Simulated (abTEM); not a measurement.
# ZnO along [100]: contrast against defocus

ZnO in the hexagonal space group P6₃mc, with a = 3.286 Å and c = 5.286 Å. Simulated picture (abTEM, multislice) for a parallel beam of 200 keV electrons through 20 Å of crystal, with a spherical aberration of −15 µm and a 35 mrad aperture. Underfocus counts as positive. On the right, the intensity at the marked columns in five pictures at separate settings of the focus.

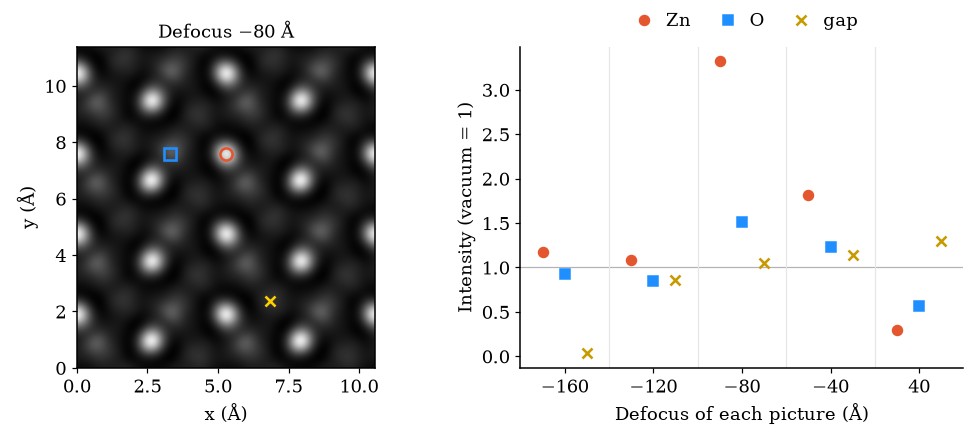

The Zn column is dark at a defocus of 40 Å (0.29 of the vacuum level) and bright at −80 Å (3.32). So a spot's brightness alone doesn't tell whether an atom sits there. In the picture shown, the darkest of these places is the gap between the columns (1.05) and the brightest the Zn column (3.32).

Measured cost: 4.4 s on 1 thread of Arm Neoverse V2, shared host (abTEM, HRTEM image, ZnO).
